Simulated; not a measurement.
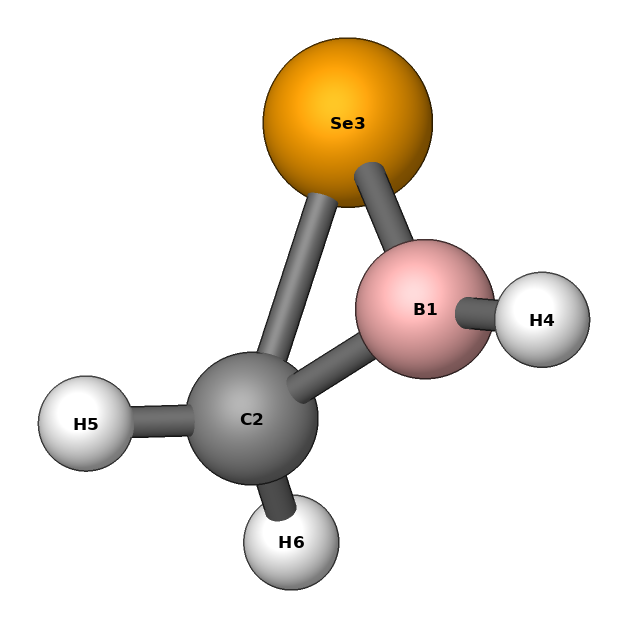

The questions are on Mulliken charges. The computed structure is the end point of a PBE0-D4/def2-TZVP optimisation. No frequency run is at hand to confirm it as a minimum. Method: RKS PBE0-D4/def2-TZVP.

> Which atom carries the highest charge (most positive or least negative)?

H5, H6 (0.15 e).

> And the lowest?

C2 (−0.31 e).

List the Mulliken charges.

```json
{"atom": "B1", "value (e)": "−0.01"}
{"atom": "C2", "value (e)": "−0.31"}
{"atom": "Se3", "value (e)": "−0.05"}
{"atom": "H4", "value (e)": "0.06"}
{"atom": "H5", "value (e)": "0.15"}
{"atom": "H6", "value (e)": "0.15"}
```

Mulliken values depend strongly on the basis set and can even reverse the polarity of a bond.

The PBE0-D4/def2-TZVP run behind this (6 atoms in its input) took 15 s on 2 threads of Arm Neoverse V2. The host was shared, and the program was a development build.
